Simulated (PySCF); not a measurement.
**CH19N5O, a solvent cluster: NMR shifts**

Wanted: the NMR shifts for `CO` with 5 × `N`.

Programs: PySCF 2.14.0. All values are calculated, for the isolated system unless a continuum is named. Atoms count from 0, parts from 1.

### Step 1. Starting point

26 atoms, charge 0, multiplicity 1; geometry: GFN2-xTB, MD frame. Parts: 1 = atoms 0–5, `CO`, charge 0; 2 = atoms 6–9, `N`, charge 0; 3 = atoms 10–13, `N`, charge 0; 4 = atoms 14–17, `N`, charge 0; 5 = atoms 18–21, `N`, charge 0; 6 = atoms 22–25, `N`, charge 0.

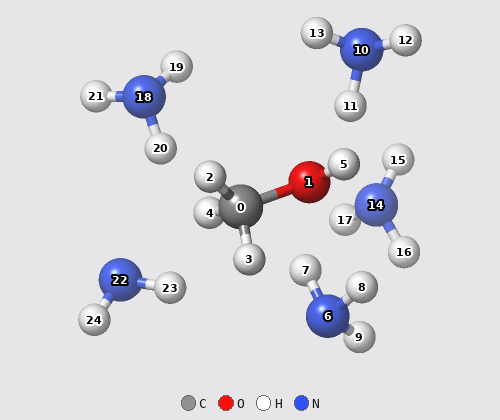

The starting geometry (carbon grey, oxygen red, hydrogen white, nitrogen blue), atoms numbered.

### Step 2. Shielding tensors: 500 fs

The job: settings as JSON, then the geometry in Å.

```
{"job": {"kind": "nmr", "xc": "PBE0", "basis": "pcSseg-1", "pop": false}, "charge": 0, "multiplicity": 1, "parts": [{"atoms": "0-5", "charge": 0, "multiplicity": 1}, {"atoms": "6-9", "charge": 0, "multiplicity": 1}, {"atoms": "10-13", "charge": 0, "multiplicity": 1}, {"atoms": "14-17", "charge": 0, "multiplicity": 1}, {"atoms": "18-21", "charge": 0, "multiplicity": 1}, {"atoms": "22-25", "charge": 0, "multiplicity": 1}]}
C     -0.883916     3.225861     0.821898
O     -0.233330     2.396013    -0.155642
H     -1.747703     3.849000     0.568599
H     -0.135878     3.861744     1.218766
H     -1.145814     2.549028     1.591151
H     -0.059783     2.783091    -1.033993
N      1.918473     1.101160     2.014112
H      1.073183     0.534188     1.871791
H      1.945087     1.441146     1.000108
H      2.670964     0.501995     2.108512
N     -1.003892    -0.718652    -1.597259
H     -0.439216    -0.358772    -0.772491
H     -0.595391    -0.314724    -2.485047
H     -1.849917    -0.336237    -1.368421
N      1.366218    -1.828936     0.860793
H      1.116996    -2.535224     0.176770
H      2.327727    -1.565195     1.062496
H      1.206332    -2.359668     1.703001
N     -3.264294    -0.276076     1.890550
H     -3.159445    -1.092448     1.320111
H     -2.391578     0.028315     2.290424
H     -3.866274    -0.568134     2.647158
N     -1.243218     0.796470     4.440903
H     -0.518811     1.097403     3.761297
H     -1.123373     1.511507     5.100963
H     -1.038681    -0.149507     4.737263
```

Level: GIAO PBE0/pcSseg-1 NMR shielding, non-relativistic, gas phase.

The run is started by

```console
$ OMP_NUM_THREADS=1 python cluster_run.py task.json out
```

One launch serves the whole session: the jobs run in the order shown.

What it wrote:

```text
coarse grid: 19264 points
cycle   1  E = -397.7199858860  dE = -3.101e-01  |g| = 9.852e-01  |ddm| = 3.690e+00
cycle   2  E = -397.5954723999  dE =  1.245e-01  |g| = 1.284e+00  |ddm| = 1.448e+00
cycle   3  E = -397.9180123748  dE = -3.225e-01  |g| = 8.584e-02  |ddm| = 8.354e-01
cycle   4  E = -397.9189369154  dE = -9.245e-04  |g| = 4.713e-02  |ddm| = 6.480e-02
cycle   5  E = -397.9193274331  dE = -3.905e-04  |g| = 7.000e-03  |ddm| = 2.851e-02
cycle   6  E = -397.9193360439  dE = -8.611e-06  |g| = 1.580e-03  |ddm| = 4.870e-03
final grid: 179448 points
cycle   7  E = -397.9521179418  dE = -4.700e-05  |g| = 1.505e-02  |ddm| = 2.472e-02
cycle   8  E = -397.9520842405  dE =  3.370e-05  |g| = 2.019e-02  |ddm| = 2.015e-02
cycle   9  E = -397.9521621192  dE = -7.788e-05  |g| = 9.900e-04  |ddm| = 1.141e-02
cycle  10  E = -397.9521622852  dE = -1.660e-07  |g| = 3.100e-04  |ddm| = 7.620e-04
cycle  11  E = -397.9521623015  dE = -1.636e-08  |g| = 6.138e-05  |ddm| = 2.042e-04
cycle  12  E = -397.9521623023  dE = -7.569e-10  |g| = 2.130e-05  |ddm| = 4.999e-05
converged SCF energy = -397.9521623023

GIAO shielding tensors (ppm)
atom      isotropic    diamagn.    paramagn.     s11        s22        s33       span
  0 C      134.096     240.445    -106.350    103.753    110.816    187.718     83.965
  1 O      329.366     401.822     -72.456    293.071    296.613    398.413    105.342
  2 H       28.054      27.494       0.560     24.935     25.632     33.594      8.660
  3 H       28.490      28.905      -0.415     24.611     26.416     34.442      9.831
  4 H       28.439      32.853      -4.414     24.334     27.080     33.904      9.571
  5 H       31.473      34.334      -2.861     22.739     27.851     43.829     21.090
  6 N      253.238     322.830     -69.592    226.526    257.365    275.822     49.297
  7 H       30.590      39.612      -9.022     24.935     26.954     39.880     14.945
  8 H       29.722      35.329      -5.607     23.517     26.858     38.793     15.276
  9 H       33.493      36.294      -2.801     27.069     29.543     43.866     16.797
 10 N      258.238     320.468     -62.231    224.327    261.820    288.567     64.240
 11 H       29.570      37.597      -8.027     23.021     24.975     40.715     17.694
 12 H       30.515      32.975      -2.461     25.192     26.223     40.130     14.939
 13 H       33.074      37.816      -4.741     26.707     28.885     43.631     16.924
 14 N      259.518     313.607     -54.089    229.994    273.313    275.248     45.254
 15 H       30.572      32.211      -1.638     23.997     26.326     41.394     17.397
 16 H       31.492      33.112      -1.620     25.573     27.838     41.066     15.493
 17 H       32.454      33.155      -0.701     26.995     27.917     42.450     15.454
 18 N      267.122     313.876     -46.754    222.280    288.040    291.047     68.767
 19 H       32.081      35.373      -3.292     25.511     28.286     42.445     16.934
 20 H       30.692      35.758      -5.065     22.625     25.908     43.544     20.919
 21 H       31.948      29.144       2.804     25.210     27.461     43.173     17.963
 22 N      264.066     318.831     -54.765    229.299    269.592    293.308     64.010
 23 H       30.722      35.644      -4.922     23.898     25.465     42.804     18.906
 24 H       32.157      28.467       3.690     25.505     26.939     44.027     18.522
 25 H       31.264      31.154       0.110     25.722     27.146     40.923     15.201

== part 1 alone, relaxed ==
coarse grid: 4656 points
cycle   1  E = -115.4928321298  dE =  7.697e-02  |g| = 5.773e-01  |ddm| = 1.847e+00
cycle   2  E = -115.4434579299  dE =  4.937e-02  |g| = 7.917e-01  |ddm| = 8.377e-01
cycle   3  E = -115.5527804377  dE = -1.093e-01  |g| = 4.169e-02  |ddm| = 5.007e-01
cycle   4  E = -115.5530633653  dE = -2.829e-04  |g| = 1.661e-02  |ddm| = 3.013e-02
cycle   5  E = -115.5531250118  dE = -6.165e-05  |g| = 3.727e-03  |ddm| = 1.239e-02
cycle   6  E = -115.5531279803  dE = -2.969e-06  |g| = 2.014e-04  |ddm| = 2.293e-03
final grid: 43904 points
cycle   7  E = -115.5748114424  dE = -1.044e-05  |g| = 7.251e-03  |ddm| = 1.059e-02
cycle   8  E = -115.5748046065  dE =  6.836e-06  |g| = 9.558e-03  |ddm| = 8.234e-03
cycle   9  E = -115.5748213948  dE = -1.679e-05  |g| = 6.390e-04  |ddm| = 4.755e-03
cycle  10  E = -115.5748214763  dE = -8.149e-08  |g| = 7.300e-05  |ddm| = 4.521e-04
cycle  11  E = -115.5748214775  dE = -1.146e-09  |g| = 8.992e-06  |ddm| = 5.306e-05
cycle  12  E = -115.5748214775  dE = -1.589e-11  |g| = 1.448e-06  |ddm| = 8.407e-06
converged SCF energy = -115.5748214775

GIAO shielding tensors (ppm)
atom      isotropic    diamagn.    paramagn.     s11        s22        s33       span
  0 C      132.499     243.779    -111.279    103.466    111.678    182.355     78.889
  1 O      331.686     386.791     -55.105    284.746    310.163    400.149    115.403
  2 H       27.904      29.266      -1.362     23.972     26.108     33.632      9.660
  3 H       27.962      28.688      -0.725     24.812     25.915     33.160      8.348
  4 H       27.913      29.286      -1.373     23.998     26.103     33.637      9.639
  5 H       32.028      31.541       0.487     22.715     29.229     44.140     21.425

== part 2 alone, relaxed ==
coarse grid: 2928 points
cycle   1  E = -56.4475186401  dE = -8.274e-02  |g| = 3.715e-01  |ddm| = 1.418e+00
cycle   2  E = -56.4338746393  dE =  1.364e-02  |g| = 4.575e-01  |ddm| = 4.923e-01
cycle   3  E = -56.4772108696  dE = -4.334e-02  |g| = 1.785e-02  |ddm| = 2.704e-01
cycle   4  E = -56.4772685225  dE = -5.765e-05  |g| = 2.256e-03  |ddm| = 1.090e-02
cycle   5  E = -56.4772694320  dE = -9.094e-07  |g| = 1.508e-04  |ddm| = 1.336e-03
final grid: 27112 points
cycle   6  E = -56.4792310527  dE = -4.479e-06  |g| = 5.653e-03  |ddm| = 7.677e-03
cycle   7  E = -56.4792271650  dE =  3.888e-06  |g| = 7.224e-03  |ddm| = 7.098e-03
cycle   8  E = -56.4792375186  dE = -1.035e-05  |g| = 5.683e-05  |ddm| = 3.941e-03
cycle   9  E = -56.4792375194  dE = -8.476e-10  |g| = 1.438e-05  |ddm| = 5.020e-05
converged SCF energy = -56.4792375194

GIAO shielding tensors (ppm)
atom      isotropic    diamagn.    paramagn.     s11        s22        s33       span
  0 N      267.729     312.442     -44.713    227.784    287.692    287.710     59.926
  1 H       31.718      30.795       0.923     25.919     26.716     42.519     16.600
  2 H       31.716      30.793       0.923     25.919     26.714     42.516     16.598
  3 H       31.717      30.794       0.923     25.919     26.715     42.518     16.599
```

Wall time 54 s (1 thread of Intel Xeon Platinum 8259CL at 2.50GHz, shared host); peak memory 0.97 GiB.

The references, computed at this level on geometries of the same kind, shield at (ppm): ¹H TMS 31.72, ¹³C TMS 186.9, ¹⁵N NH3 267.7, ¹⁷O H2O 336.1. Their shielding less the atom's gives the shift. The references are single molecules in the gas phase, so shifts against H2O, NH3, PH3, H3PO4 or CFCl3 are not on the usual liquid scales and can be off by tens of ppm. Each atom is listed at this fixed geometry, with no averaging over motion; a spectrum would average atoms that exchange fast.

| atoms | environment | σ (ppm) | δ (ppm) |
| --- | --- | --- | --- |
| C0 | carbon bonded to O, 3 H | 134.1 | 52.8 |
| H2 | hydrogen on a carbon bonded to O | 28.05 | 3.66 |
| H4 | hydrogen on a carbon bonded to O | 28.44 | 3.28 |
| H3 | hydrogen on a carbon bonded to O | 28.49 | 3.23 |
| H11 | hydrogen on a nitrogen | 29.57 | 2.15 |
| H8 | hydrogen on a nitrogen | 29.72 | 1.99 |
| H12 | hydrogen on a nitrogen | 30.51 | 1.20 |
| H15 | hydrogen on a nitrogen | 30.57 | 1.14 |
| H7 | hydrogen on a nitrogen | 30.59 | 1.13 |
| H20 | hydrogen on a nitrogen | 30.69 | 1.02 |
| H23 | hydrogen on a nitrogen | 30.72 | 0.99 |
| H25 | hydrogen on a nitrogen | 31.26 | 0.45 |
| H5 | hydrogen on an oxygen bonded to C | 31.47 | 0.24 |
| H16 | hydrogen on a nitrogen | 31.49 | 0.22 |
| H21 | hydrogen on a nitrogen | 31.95 | -0.23 |
| H19 | hydrogen on a nitrogen | 32.08 | -0.36 |
| H24 | hydrogen on a nitrogen | 32.16 | -0.44 |
| H17 | hydrogen on a nitrogen | 32.45 | -0.74 |
| H13 | hydrogen on a nitrogen | 33.07 | -1.36 |
| H9 | hydrogen on a nitrogen | 33.49 | -1.78 |
| O1 | oxygen bonded to C, H | 329.4 | 6.7 |
| N6 | nitrogen bonded to 3 H | 253.2 | 14.5 |
| N10 | nitrogen bonded to 3 H | 258.2 | 9.5 |
| N14 | nitrogen bonded to 3 H | 259.5 | 8.2 |
| N22 | nitrogen bonded to 3 H | 264.1 | 3.7 |
| N18 | nitrogen bonded to 3 H | 267.1 | 0.6 |

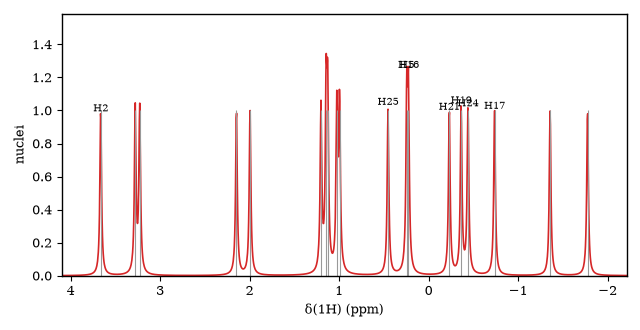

¹H lines at the computed shifts, without couplings. Lines are broadened to a width of 0.02 ppm (Lorentzian).

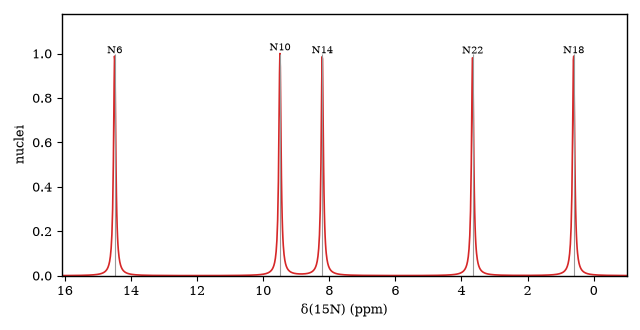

¹⁵N lines at the computed shifts, without couplings. Lines are broadened to a width of 0.08 ppm (Lorentzian).

### Step 3. Nuclear shieldings: 800 fs

The job: settings as JSON, then the geometry in Å.

```
{"job": {"kind": "nmr", "xc": "PBE0", "basis": "pcSseg-1", "pop": false}, "charge": 0, "multiplicity": 1, "parts": [{"atoms": "0-5", "charge": 0, "multiplicity": 1}, {"atoms": "6-9", "charge": 0, "multiplicity": 1}, {"atoms": "10-13", "charge": 0, "multiplicity": 1}, {"atoms": "14-17", "charge": 0, "multiplicity": 1}, {"atoms": "18-21", "charge": 0, "multiplicity": 1}, {"atoms": "22-25", "charge": 0, "multiplicity": 1}]}
C     -0.716713     4.572975     1.929429
O     -0.601971     4.941902     0.592419
H     -0.199298     3.644511     2.016110
H     -1.738311     4.468171     2.275549
H     -0.187672     5.344046     2.514316
H     -0.523954     5.897588     0.457693
N      1.326295     2.333719     1.116795
H      2.092416     2.812576     1.475180
H      1.631090     1.483800     0.574259
H      1.065794     2.901800     0.346470
N     -0.533454     1.304137    -1.660629
H     -1.145274     1.201554    -0.886570
H     -0.916383     1.883191    -2.341838
H     -0.310496     0.408773    -1.956088
N      0.907031    -2.944384    -0.166262
H      0.080362    -3.071455    -0.724167
H      1.490391    -2.367730    -0.766671
H      1.428726    -3.813259    -0.084448
N     -2.154156    -1.767198     1.272098
H     -1.722568    -2.589790     0.765664
H     -1.415904    -1.287666     1.687121
H     -2.645966    -2.290505     1.941742
N     -0.672390     0.681331     3.943270
H      0.179368     1.197153     3.930679
H     -1.149119     1.059167     3.094422
H     -1.214933     1.059044     4.755001
```

Level: GIAO PBE0/pcSseg-1 NMR shielding, non-relativistic, gas phase.

What it wrote:

```text
coarse grid: 19264 points
cycle   1  E = -397.7222111364  dE = -1.883e-01  |g| = 1.007e+00  |ddm| = 3.701e+00
cycle   2  E = -397.6002894294  dE =  1.219e-01  |g| = 1.297e+00  |ddm| = 1.519e+00
cycle   3  E = -397.9285198250  dE = -3.282e-01  |g| = 7.626e-02  |ddm| = 8.830e-01
cycle   4  E = -397.9292890860  dE = -7.693e-04  |g| = 3.932e-02  |ddm| = 5.708e-02
cycle   5  E = -397.9295560414  dE = -2.670e-04  |g| = 7.112e-03  |ddm| = 2.506e-02
cycle   6  E = -397.9295648015  dE = -8.760e-06  |g| = 1.542e-03  |ddm| = 4.717e-03
final grid: 179448 points
cycle   7  E = -397.9630823140  dE = -5.236e-05  |g| = 1.431e-02  |ddm| = 2.864e-02
cycle   8  E = -397.9630559157  dE =  2.640e-05  |g| = 1.863e-02  |ddm| = 1.964e-02
cycle   9  E = -397.9631224257  dE = -6.651e-05  |g| = 6.864e-04  |ddm| = 1.082e-02
cycle  10  E = -397.9631225004  dE = -7.470e-08  |g| = 3.165e-04  |ddm| = 6.451e-04
cycle  11  E = -397.9631225181  dE = -1.767e-08  |g| = 5.818e-05  |ddm| = 2.250e-04
cycle  12  E = -397.9631225187  dE = -6.231e-10  |g| = 2.051e-05  |ddm| = 4.588e-05
converged SCF energy = -397.9631225187

GIAO shielding tensors (ppm)
atom      isotropic    diamagn.    paramagn.     s11        s22        s33       span
  0 C      135.421     239.073    -103.652    103.549    119.484    183.229     79.680
  1 O      337.476     392.674     -55.198    290.852    316.497    405.078    114.226
  2 H       26.432      28.986      -2.554     19.645     26.770     32.880     13.235
  3 H       28.403      27.451       0.952     24.552     26.922     33.735      9.184
  4 H       28.030      26.097       1.934     23.693     26.514     33.885     10.192
  5 H       31.650      28.877       2.773     22.442     27.750     44.757     22.315
  6 N      260.765     314.431     -53.666    223.731    272.282    286.282     62.551
  7 H       33.147      32.677       0.471     27.064     28.194     44.184     17.119
  8 H       30.220      34.367      -4.146     24.050     26.118     40.493     16.444
  9 H       31.329      34.176      -2.847     24.655     27.725     41.607     16.953
 10 N      277.572     319.081     -41.509    235.100    292.403    305.215     70.115
 11 H       32.057      37.164      -5.107     26.079     27.192     42.901     16.822
 12 H       32.695      34.024      -1.329     26.067     27.357     44.660     18.593
 13 H       33.239      37.461      -4.222     26.437     28.068     45.211     18.774
 14 N      265.462     315.123     -49.661    230.364    281.138    284.883     54.519
 15 H       32.043      33.464      -1.421     26.771     27.852     41.505     14.733
 16 H       31.743      34.615      -2.873     25.475     27.605     42.148     16.673
 17 H       31.441      29.536       1.905     25.363     26.202     42.760     17.396
 18 N      267.973     312.691     -44.718    227.799    276.894    299.227     71.428
 19 H       30.945      32.300      -1.355     23.532     27.645     41.658     18.126
 20 H       32.125      36.151      -4.026     25.311     26.841     44.224     18.913
 21 H       32.745      30.636       2.109     25.978     27.959     44.297     18.319
 22 N      257.234     314.212     -56.978    222.715    269.299    279.689     56.974
 23 H       31.792      32.555      -0.763     25.388     27.868     42.119     16.731
 24 H       30.462      34.332      -3.870     25.160     26.572     39.655     14.495
 25 H       30.881      26.658       4.223     25.602     25.742     41.299     15.697
```

It took 51 s on 1 thread of Intel Xeon Platinum 8259CL at 2.50GHz, shared host; peak memory 1 GiB.

In short: δ C0 51.5, O1 -1.4, N22 10.5, N6 7.0, H2 5.29, H4 3.69 ppm.

### Step 4. NMR shieldings: 1100 fs

The job: settings as JSON, then the geometry in Å.

```
{"job": {"kind": "nmr", "xc": "PBE0", "basis": "pcSseg-1", "pop": false}, "charge": 0, "multiplicity": 1, "parts": [{"atoms": "0-5", "charge": 0, "multiplicity": 1}, {"atoms": "6-9", "charge": 0, "multiplicity": 1}, {"atoms": "10-13", "charge": 0, "multiplicity": 1}, {"atoms": "14-17", "charge": 0, "multiplicity": 1}, {"atoms": "18-21", "charge": 0, "multiplicity": 1}, {"atoms": "22-25", "charge": 0, "multiplicity": 1}]}
C     -0.214203     5.197928     1.908138
O     -0.871282     5.074767     0.694471
H      0.449976     6.079792     2.107863
H      0.506455     4.364471     1.927176
H     -1.092262     5.231776     2.569427
H     -0.225953     5.128717    -0.062280
N      0.716226     2.521943    -0.603555
H      0.679351     1.491655    -0.918864
H      1.434801     2.566045     0.132541
H     -0.203610     2.865884    -0.245463
N      0.765490     1.534977    -4.147307
H      1.393636     2.292548    -3.908515
H      1.067216     1.111585    -5.047023
H     -0.138365     1.896869    -4.406257
N      1.008685    -2.929150    -0.597621
H      1.374683    -2.505180     0.206311
H      1.639330    -2.799067    -1.391841
H      0.123322    -2.496956    -0.808036
N     -2.804034    -1.288353     0.941374
H     -3.769654    -1.405809     0.743360
H     -2.290074    -2.050364     0.374397
H     -2.917700    -1.517751     1.890881
N      0.812010    -0.021140     3.326672
H      1.624109     0.532487     3.362691
H      0.746194    -0.213088     2.273709
H      0.019477     0.556668     3.518070
```

With the program's defaults for keys left out, this is: GIAO PBE0/pcSseg-1 NMR shielding, non-relativistic, gas phase.

What it wrote:

```text
coarse grid: 19264 points
cycle   1  E = -397.7110145118  dE = -3.788e-01  |g| = 9.946e-01  |ddm| = 3.666e+00
cycle   2  E = -397.5773464094  dE =  1.337e-01  |g| = 1.308e+00  |ddm| = 1.486e+00
cycle   3  E = -397.9136608443  dE = -3.363e-01  |g| = 8.600e-02  |ddm| = 8.764e-01
cycle   4  E = -397.9145672391  dE = -9.064e-04  |g| = 4.693e-02  |ddm| = 6.492e-02
cycle   5  E = -397.9149495868  dE = -3.823e-04  |g| = 7.252e-03  |ddm| = 2.913e-02
cycle   6  E = -397.9149588993  dE = -9.313e-06  |g| = 1.442e-03  |ddm| = 4.648e-03
final grid: 179448 points
cycle   7  E = -397.9478003217  dE = -3.860e-05  |g| = 1.482e-02  |ddm| = 2.153e-02
cycle   8  E = -397.9477676004  dE =  3.272e-05  |g| = 1.982e-02  |ddm| = 1.948e-02
cycle   9  E = -397.9478438413  dE = -7.624e-05  |g| = 8.072e-04  |ddm| = 1.113e-02
cycle  10  E = -397.9478439510  dE = -1.097e-07  |g| = 2.932e-04  |ddm| = 6.842e-04
cycle  11  E = -397.9478439658  dE = -1.477e-08  |g| = 5.188e-05  |ddm| = 1.867e-04
cycle  12  E = -397.9478439663  dE = -4.981e-10  |g| = 2.090e-05  |ddm| = 4.218e-05
converged SCF energy = -397.9478439663

GIAO shielding tensors (ppm)
atom      isotropic    diamagn.    paramagn.     s11        s22        s33       span
  0 C      128.970     247.646    -118.676     93.728    113.466    179.715     85.988
  1 O      311.366     394.037     -82.671    236.761    299.045    398.293    161.532
  2 H       27.386      24.688       2.698     24.223     25.609     32.326      8.103
  3 H       27.177      34.075      -6.898     21.320     28.045     32.166     10.846
  4 H       26.899      28.968      -2.068     23.045     24.662     32.992      9.947
  5 H       30.760      30.558       0.201     24.305     27.098     40.876     16.572
  6 N      251.506     320.036     -68.530    215.728    260.243    278.547     62.820
  7 H       29.113      36.651      -7.539     23.243     25.078     39.017     15.775
  8 H       30.982      35.971      -4.990     25.376     27.586     39.982     14.607
  9 H       29.362      37.282      -7.920     23.064     25.287     39.734     16.670
 10 N      263.476     310.225     -46.748    226.947    275.969    287.513     60.567
 11 H       31.158      29.585       1.573     24.909     27.437     41.128     16.219
 12 H       31.242      27.436       3.806     25.348     26.236     42.141     16.793
 13 H       31.823      31.201       0.622     25.682     27.806     41.982     16.300
 14 N      270.858     316.612     -45.754    227.970    288.003    296.599     68.629
 15 H       32.568      36.119      -3.551     26.328     27.566     43.810     17.483
 16 H       31.236      32.291      -1.055     25.619     26.015     42.075     16.456
 17 H       31.858      36.184      -4.326     25.987     26.940     42.646     16.659
 18 N      267.512     308.389     -40.877    228.398    275.323    298.815     70.417
 19 H       32.602      30.641       1.961     26.168     27.302     44.336     18.168
 20 H       29.846      29.880      -0.034     24.021     25.796     39.721     15.700
 21 H       32.522      32.985      -0.464     25.869     28.162     43.534     17.665
 22 N      265.014     318.759     -53.745    229.559    270.371    295.110     65.551
 23 H       32.677      34.616      -1.939     26.713     27.827     43.493     16.780
 24 H       30.588      37.555      -6.967     25.070     26.005     40.688     15.618
 25 H       31.937      35.303      -3.365     26.496     27.172     42.144     15.648
```

It took 48 s on 1 thread of Intel Xeon Platinum 8259CL at 2.50GHz, shared host; peak memory 1.1 GiB.

In short: δ C0 58.0, O1 24.7, N6 16.2, N10 4.3, H4 4.82, H3 4.54 ppm.

(Part 1 of 2 ends here.)
